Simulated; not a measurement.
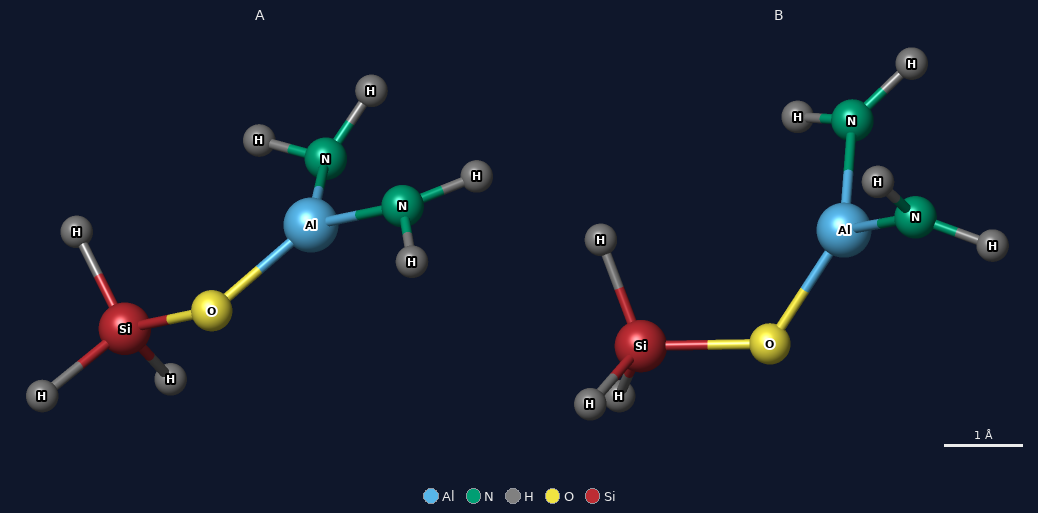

Two geometries of AlSiN2H7O, drawn at one scale. One is the start of a relaxation, the other its converged end. The picture is a ball-and-stick view, seen from a free direction.

The calculation used an electronic-structure code, RKS revPBE-D4/STO-3G. Settings: no spin polarisation; force threshold 0.02 eV/Å; at most 40 steps.

### Which geometry has the lower energy?

Structure A is the relaxed one. The run prepares the start of a later molecular dynamics calculation, from a guessed geometry. An H atom moves most after the best rigid fit: 1.24 Å. Largest moves by element: H 1.24 Å, O 1.19 Å, N 0.51 Å, Al 0.36 Å, Si 0.23 Å. Some distances before and after: Al–N 1.920 → 1.758 Å, Al–O 1.780 → 1.717 Å, O–Si 1.680 → 1.710 Å, H–Si 1.460 → 1.469 Å. Bond angles that change, for instance: H–N–H 120.0° → 105.4°, H–N–H 120.0° → 106.8°, Al–O–Si 125.0° → 115.5°. Among other motions, groups turn about Al–O by about 65°, O–Si by about 60°. After 25 geometry steps the energy has fallen by 1.639 eV. The largest force component goes from 4.5 to 0.02 eV/Å. The forces were under the threshold at step 21 (counted from 0), but the run went on from there. Cost: 75 s on 1 thread of Arm Neoverse V2, with other jobs on the host, peak memory 0.15 GiB.

Limits of the set-up: STO-3G is a minimal basis, so the numbers are rough.
